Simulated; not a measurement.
Molecular dynamics of C2H5FOSi (part 3 of 3)

The same run, continued: C2H5FOSi; UHF/STO-3G. It belongs to a series of runs on one base structure; here: dynamics from the last frame of an earlier run.

Geometry of the input (Å):
```
O  -1.2944  1.6118  0.5114
C  -0.5850  0.7837  1.2426
C  0.4678  -0.1460  0.5824
F  0.5111  -1.3198  1.2634
Si 0.0628  -0.5192  -1.2846
H  -0.6839  0.8227  2.3199
H  1.4492  0.4359  0.6331
H  -1.1341  -1.2829  -1.4202
H  -0.0260  0.8154  -1.7901
H  1.0937  -1.1500  -2.0072
```

**Output, continued**
```
md step   220: t =   110.00 fs  T =  2496.8 K (target 4195.0 K)  F+E_penalty+E_count = -14562.09668416 eV  E_kin = 2.581892 eV  conserved = -14559.60862913 eV  (38 SCF iters)
md step   221: t =   110.50 fs  T =  2519.3 K (target 4205.0 K)  F+E_penalty+E_count = -14562.11912893 eV  E_kin = 2.605150 eV  conserved = -14559.60902479 eV  (38 SCF iters)
md step   222: t =   111.00 fs  T =  2479.7 K (target 4215.0 K)  F+E_penalty+E_count = -14562.07660623 eV  E_kin = 2.564179 eV  conserved = -14559.60868434 eV  (40 SCF iters)
md step   223: t =   111.50 fs  T =  2385.1 K (target 4225.0 K)  F+E_penalty+E_count = -14561.97624973 eV  E_kin = 2.466388 eV  conserved = -14559.60730284 eV  (38 SCF iters)
md step   224: t =   112.00 fs  T =  2257.7 K (target 4235.0 K)  F+E_penalty+E_count = -14561.84109968 eV  E_kin = 2.334663 eV  conserved = -14559.60501291 eV  (40 SCF iters)
md step   225: t =   112.50 fs  T =  2131.2 K (target 4245.0 K)  F+E_penalty+E_count = -14561.70696935 eV  E_kin = 2.203850 eV  conserved = -14559.60277529 eV  (40 SCF iters)
md step   226: t =   113.00 fs  T =  2036.8 K (target 4255.0 K)  F+E_penalty+E_count = -14561.60752933 eV  E_kin = 2.106262 eV  conserved = -14559.60195514 eV  (41 SCF iters)
md step   227: t =   113.50 fs  T =  1985.4 K (target 4265.0 K)  F+E_penalty+E_count = -14561.55442556 eV  E_kin = 2.053012 eV  conserved = -14559.60310275 eV  (41 SCF iters)
md step   228: t =   114.00 fs  T =  1959.7 K (target 4275.0 K)  F+E_penalty+E_count = -14561.52925535 eV  E_kin = 2.026455 eV  conserved = -14559.60547749 eV  (41 SCF iters)
md step   229: t =   114.50 fs  T =  1925.4 K (target 4285.0 K)  F+E_penalty+E_count = -14561.49501702 eV  E_kin = 1.990991 eV  conserved = -14559.60768166 eV  (41 SCF iters)
md step   230: t =   115.00 fs  T =  1850.1 K (target 4295.0 K)  F+E_penalty+E_count = -14561.41719766 eV  E_kin = 1.913203 eV  conserved = -14559.60860819 eV  (42 SCF iters)
md step   231: t =   115.50 fs  T =  1719.5 K (target 4305.0 K)  F+E_penalty+E_count = -14561.28045428 eV  E_kin = 1.778085 eV  conserved = -14559.60789330 eV  (40 SCF iters)
md step   232: t =   116.00 fs  T =  1543.4 K (target 4315.0 K)  F+E_penalty+E_count = -14561.09531431 eV  E_kin = 1.596026 eV  conserved = -14559.60565076 eV  (41 SCF iters)
md step   233: t =   116.50 fs  T =  1354.9 K (target 4325.0 K)  F+E_penalty+E_count = -14560.89642108 eV  E_kin = 1.401083 eV  conserved = -14559.60245063 eV  (41 SCF iters)
md step   234: t =   117.00 fs  T =  1200.4 K (target 4335.0 K)  F+E_penalty+E_count = -14560.73295128 eV  E_kin = 1.241324 eV  conserved = -14559.59940669 eV  (42 SCF iters)
md step   235: t =   117.50 fs  T =  1124.3 K (target 4345.0 K)  F+E_penalty+E_count = -14560.6518
md step   394: t =   197.00 fs  T =  2026.6 K (target 5935.0 K)  F+E_penalty+E_count = -14561.32936995 eV  E_kin = 2.095634 eV  conserved = -14559.60387807 eV  (43 SCF iters)
md step   395: t =   197.50 fs  T =  1965.4 K (target 5945.0 K)  F+E_penalty+E_count = -14561.26252276 eV  E_kin = 2.032375 eV  conserved = -14559.60242994 eV  (43 SCF iters)
md step   396: t =   198.00 fs  T =  1938.0 K (target 5955.0 K)  F+E_penalty+E_count = -14561.23251212 eV  E_kin = 2.004004 eV  conserved = -14559.60289085 eV  (42 SCF iters)
md step   397: t =   198.50 fs  T =  1939.1 K (target 5965.0 K)  F+E_penalty+E_count = -14561.23275155 eV  E_kin = 2.005144 eV  conserved = -14559.60408379 eV  (42 SCF iters)
md step   398: t =   199.00 fs  T =  1951.4 K (target 5975.0 K)  F+E_penalty+E_count = -14561.24409671 eV  E_kin = 2.017922 eV  conserved = -14559.60475930 eV  (41 SCF iters)
md step   399: t =   199.50 fs  T =  1962.5 K (target 5985.0 K)  F+E_penalty+E_count = -14561.25340367 eV  E_kin = 2.029358 eV  conserved = -14559.60475939 eV  (42 SCF iters)
these checks for a lower state are left out or cut short: starts, cluster_reference, orbital_swaps, neighbouring_geometries, increment
500 factors; integrals over basis functions are off by at most 3.8e-5 eV
mean field -14561.25801896 eV, -535.1163622217 hartree, gradient 1.8e-5 eV, S^2 0.313955; 0 other end points of the search recorded, 0 dependent functions left out
the calculation of the forces begins
reference -14561.25801896 eV, -535.1163622217 hartree; 24, 24 occupied and 10, 10 virtual orbitals, 500 factors
500 factors; integrals over basis functions are off by at most 3.8e-5 eV
mean field evaluation 2976: about -14561.2580 eV, gradient 2.6e-4 eV
mean field -14561.25801896 eV, -535.1163622217 hartree, gradient 1.9e-5 eV, S^2 0.313956; 2 other end points of the search recorded, 0 dependent functions left out
the calculation of the forces begins
reference -14561.25801896 eV, -535.1163622217 hartree; 24, 24 occupied and 10, 10 virtual orbitals, 500 factors
md step   400: t =   200.00 fs  T =  1969.3 K (target 5995.0 K)  F+E_penalty+E_count = -14561.25801896 eV  E_kin = 2.036408 eV  conserved = -14559.60447103 eV  (79 SCF iters)
```

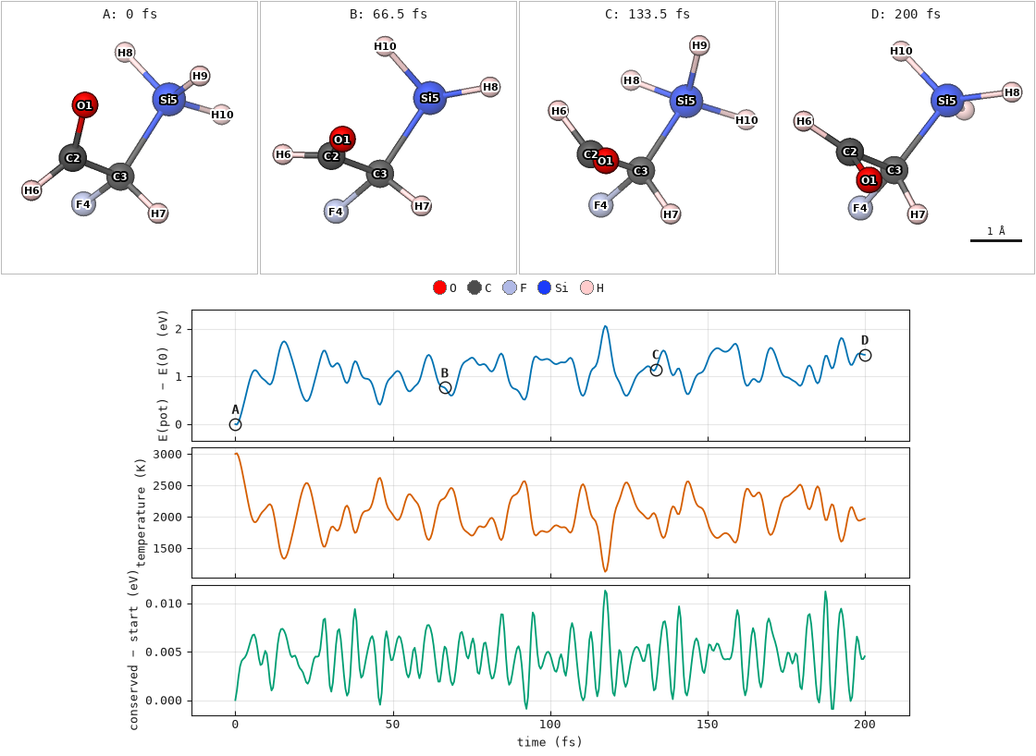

*Frames of the molecular dynamics (ball-and-stick, seen at an oblique angle) above the curves, on which the letters mark them.*

The trajectory kept here has 401 frames over 200 fs. The temperature starts at 3000 K, ranges from 1124 to 3011 K and averages 2045 K over the second half. The potential energy ends 1.453 eV above its first value. The conserved quantity stays within 0.012 eV. After an unweighted best fit of the last frame on the first, the root-mean-square displacement is 1.43 Å, and H9 has moved furthest (2.31 Å).

```
Total energy: -14561.25801896 eV, -535.1163622217 hartree
Atom 0 at    -0.341963     2.066893     1.086958 Å, force     2.896543     3.437476     1.174253 eV/Å
Atom 1 at    -0.921749     1.051992     0.731234 Å, force    -2.376314    -2.902082    -0.745201 eV/Å
Atom 2 at     0.070547    -0.234108     0.447560 Å, force    -0.476168     0.149896     3.581613 eV/Å
Atom 3 at    -0.049674    -1.345707     1.351930 Å, force    -1.504857     0.888178    -1.503378 eV/Å
Atom 4 at     0.248727    -0.799735    -1.349022 Å, force     2.168083     2.613277     0.503143 eV/Å
Atom 5 at    -2.040931     1.272706     0.727694 Å, force     0.894882    -2.453082    -0.794566 eV/Å
Atom 6 at     0.911989     0.215306     0.981231 Å, force     1.174167     0.633659    -1.607401 eV/Å
Atom 7 at     1.214125     0.023072    -2.110117 Å, force    -1.510464    -0.424030     0.690766 eV/Å
Atom 8 at     0.687021    -2.069240    -1.481617 Å, force     1.058965    -2.391420     0.279248 eV/Å
Atom 9 at    -1.054079    -0.866747    -1.689526 Å, force    -2.324836     0.448129    -1.578477 eV/Å
Dipole moment:    -0.041430    -0.080654    -0.358573 e Å
```

**Trajectory as extended XYZ (Å, eV, eV/Å), 10 of the 401 frames kept, from step=0 to step=400**
```
10
Properties=species:S:1:pos:R:3:forces:R:3 step=0 time_fs=0.0 energy=-14562.71123 temperature=3000.0
O    -1.2944    1.6118    0.5114    0.3371  -0.5694   0.6342
C    -0.5850    0.7837    1.2426   -0.5819   1.0136  -1.7264
C     0.4678   -0.1460    0.5824    0.4856   1.4782  -1.8452
F     0.5111   -1.3198    1.2634    0.6789  -1.5215   1.5027
Si    0.0628   -0.5192   -1.2846   -0.0811   1.7094   0.8155
H    -0.6839    0.8227    2.3199    0.1288  -0.2862   0.6439
H     1.4492    0.4359    0.6331   -1.1148  -1.2490   0.0889
H    -1.1341   -1.2829   -1.4202    0.0382   0.2187   0.0952
H    -0.0260    0.8154   -1.7901   -0.3704  -0.3977  -0.3896
H     1.0937   -1.1500   -2.0072    0.4794  -0.3961   0.1809
10
Properties=species:S:1:pos:R:3:forces:R:3 step=44 time_fs=22.0 energy=-14562.19538 temperature=2506.1
O    -1.2411    1.8061    0.5831    0.0651   0.0615   0.0364
C    -0.6614    0.8786    1.2398    0.6798  -2.4372   1.7519
C     0.3726   -0.1329    0.5746    0.9102   2.1523  -1.5202
F     0.4851   -1.4145    1.1135    0.1263   0.8792   1.7935
Si    0.1213   -0.5891   -1.2241   -0.7230   3.5830  -1.9272
H    -0.8797    0.6621    2.3454    0.1880   0.6890  -1.8008
H     1.3768    0.4301    0.5082   -1.5477  -1.3812   1.2466
H     0.2522   -1.9267   -1.1688    0.4212  -2.6743  -0.4910
H    -1.1512   -0.2506   -1.8264    0.5414  -0.1258   0.5097
H     1.1600    0.0865   -1.9943   -0.6612  -0.7465   0.4013
10
Properties=species:S:1:pos:R:3:forces:R:3 step=89 time_fs=44.5 energy=-14562.09089 temperature=2417.9
O    -1.1089    1.8792    0.7018   -0.9453   1.7110  -1.0385
C    -0.7438    0.7909    1.1767    2.3363  -2.1657   2.8136
C     0.4390   -0.0887    0.5498   -2.0365  -1.0154  -1.7015
F     0.3597   -1.3329    1.2197    1.0513   1.1791   0.2114
Si    0.1366   -0.6416   -1.3222   -1.9963  -0.1209   2.4662
H    -1.0543    0.4852    2.2576    0.3916   0.2810  -2.3692
H     1.4435    0.4219    0.5833   -1.1681  -0.6605   0.8251
H     1.2806   -1.2746   -1.6481    2.5131  -0.6552  -0.9687
H    -0.7592   -1.8282   -1.2483    0.1891   2.0255  -0.3803
H    -0.1220    0.4789   -2.1843   -0.3351  -0.5788   0.1420
10
Properties=species:S:1:pos:R:3:forces:R:3 step=133 time_fs=66.5 energy=-14561.94685 temperature=2297.6
O    -0.9627    1.9317    0.7967    0.5088   2.1156  -0.7514
C    -0.7505    0.7283    1.0101    2.0544  -1.3647  -1.9453
C     0.3535   -0.2766    0.4668    1.3431   2.7734   0.9912
F     0.3144   -1.2669    1.4679    0.5985   0.0572  -1.5815
Si    0.1570   -0.6123   -1.3955   -3.7893  -3.8876   1.3653
H    -1.4339    0.1854    1.5622   -2.2965  -1.8133   2.1730
H     1.3314    0.2864    0.4738   -0.7718  -0.8581   0.9575
H     0.8129    0.2226   -2.2437    1.6278   1.2682  -0.8861
H     0.4017   -2.0863   -1.7014   -0.3849   2.5412   0.3397
H    -1.2591   -0.2304   -1.4985    1.1099  -0.8318  -0.6625
10
Properties=species:S:1:pos:R:3:forces:R:3 step=178 time_fs=89.0 energy=-14561.97703 temperature=2351.6
O    -0.7193    1.9395    0.8163    0.0397   3.0328  -0.0565
C    -0.8849    0.7274    0.9234   -4.6044  -3.4164   1.2690
C     0.2310   -0.2192    0.5853    2.2660   0.0904  -2.5183
F     0.3518   -1.2895    1.4692    0.0459   0.5739  -0.5495
Si    0.1126   -0.6387   -1.4032    2.3604  -1.3367   0.5596
H    -1.9323    0.2639    1.2197    2.5805   1.2203  -0.6444
H     1.0933    0.5365    0.6540   -0.5789  -2.1787  -0.0136
H    -0.3145    0.6134   -1.8867   -0.2749   0.2403  -0.4176
H     1.4955   -0.9382   -2.0112   -2.4289   0.6038   1.3955
H    -0.7583   -1.7329   -1.8848    0.5946   1.1702   0.9758
10
Properties=species:S:1:pos:R:3:forces:R:3 step=222 time_fs=111.0 energy=-14562.07661 temperature=2479.7
O    -0.5991    2.0283    0.8821   -0.7394  -0.6775  -0.0795
C    -0.9552    0.7583    0.7981   -0.1201   1.9944   1.4539
C     0.1902   -0.1982    0.5462    1.7262   0.1894   0.5121
F     0.3499   -1.3553    1.3454   -0.7625   1.3404  -0.3692
Si    0.0855   -0.6693   -1.2979    4.4396   0.1653  -1.5938
H    -1.9998    0.5071    0.9634   -0.2262  -0.5451  -0.1586
H     1.0560    0.5404    0.7888   -1.1966  -2.2454  -1.1054
H    -1.1400   -0.4582   -2.0287    0.2413  -0.3299   0.7509
H     1.1509    0.2304   -1.8935   -1.9418  -1.2163   0.5696
H     0.7199   -2.0129   -1.4239   -1.4205   1.3247   0.0199
10
Properties=species:S:1:pos:R:3:forces:R:3 step=267 time_fs=133.5 energy=-14561.56210 temperature=2031.9
O    -0.6712    2.2018    0.9957    0.5730  -3.7502   0.0929
C    -0.8390    0.7923    0.9094   -0.0203   2.7163  -2.0456
C     0.2674   -0.2569    0.4004    2.0441   4.1426   7.2316
F     0.1829   -1.3507    1.3074   -0.1764   0.4009  -1.2781
Si    0.1680   -0.7346   -1.3159   -1.3472  -1.6969  -3.7729
H    -1.8687    0.5757    0.6129   -0.2407  -0.6515   0.5084
H     1.2144    0.2929    0.7690   -1.2277  -1.1402  -1.5332
H    -0.8489   -1.7461   -1.0692    0.6387   0.2518  -1.1041
H    -0.4266    0.2960   -2.2214    1.0689  -1.1117   1.2633
H     1.4082   -1.3388   -1.8597   -1.3125   0.8388   0.6377
10
Properties=species:S:1:pos:R:3:forces:R:3 step=311 time_fs=155.5 energy=-14561.19370 temperature=1738.5
O    -0.6605    2.1553    1.1231    0.4932  -2.3177  -1.2187
C    -0.7341    0.8215    0.8205   -3.2639   3.1123   2.8766
C     0.4282   -0.1231    0.4796   -3.3212  -1.6766  -0.1023
F    -0.0226   -1.2013    1.2423    0.5838  -1.8179   1.0763
Si    0.1616   -0.8649   -1.3654    2.6425   1.1030   0.4229
H    -1.6432    0.3255    1.3899    2.2884   0.6707  -2.0823
H     1.2556    0.3015    1.0622    1.3277  -0.1161  -1.6753
H     0.6054   -2.2368   -1.6650   -0.8462   0.9840   1.0529
H    -1.1838   -0.5954   -1.8175    0.6106  -0.1573   0.3857
H     1.1588   -0.1037   -2.0383   -0.5150   0.2156  -0.7357
10
Properties=species:S:1:pos:R:3:forces:R:3 step=356 time_fs=178.0 energy=-14561.82790 temperature=2430.2
O    -0.4968    2.1352    1.1333    0.9861  -1.1005  -0.3054
C    -0.7584    0.8727    0.8314   -0.4879   4.7714   0.1073
C     0.1354   -0.1812    0.3873    4.2840  -1.0902   3.7161
F    -0.0559   -1.2386    1.3248   -0.8244  -0.5355  -0.9624
Si    0.2215   -0.8267   -1.3731    3.5066  -1.3972   0.6282
H    -1.7531    0.6670    0.8734   -4.2419  -1.4808   0.1757
H     1.0875    0.2118    0.8709   -0.1148  -0.3305  -2.5400
H     1.6660   -1.2198   -1.5256   -2.0901   0.4945  -0.0142
H    -0.5655   -1.9849   -1.4369   -0.5021  -0.4263  -0.0894
H    -0.1039    0.0568   -2.3826   -0.5154   1.0952  -0.7158
10
Properties=species:S:1:pos:R:3:forces:R:3 step=400 time_fs=200.0 energy=-14561.25802 temperature=1969.3
O    -0.3420    2.0669    1.0870    2.8965   3.4375   1.1743
C    -0.9217    1.0520    0.7312   -2.3763  -2.9021  -0.7452
C     0.0705   -0.2341    0.4476   -0.4762   0.1499   3.5816
F    -0.0497   -1.3457    1.3519   -1.5049   0.8882  -1.5034
Si    0.2487   -0.7997   -1.3490    2.1681   2.6133   0.5031
H    -2.0409    1.2727    0.7277    0.8949  -2.4531  -0.7946
H     0.9120    0.2153    0.9812    1.1742   0.6337  -1.6074
H     1.2141    0.0231   -2.1101   -1.5105  -0.4240   0.6908
H     0.6870   -2.0692   -1.4816    1.0590  -2.3914   0.2792
H    -1.0541   -0.8667   -1.6895   -2.3248   0.4481  -1.5785
```

**Summary**

```tsv
quantity	value
outcome	finished
mean temperature over the second half	2045 K
trajectory	400 steps, 200 fs
ensemble	nvt_nose_hoover
temperature in the input	3000.0 K
time step	0.5 fs
potential energy (last step)	−14561.2580 eV
mean-field energy (last step)	−14561.2580 eV
⟨S²⟩ (last step)	0.314
largest force (length of the vector) (last step)	4.646 eV/Å
hardware	1 thread of Arm Neoverse N1, 24 GiB of memory available, shared host
wall time	8.4 min
peak memory	0.09 GiB
```

⟨S²⟩ is 0.31 against 0.00 for a pure state: the solution is spin-contaminated. So short a trajectory is not equilibrated. The thermostat's set value was ramped during the run, so the run isn't at equilibrium.
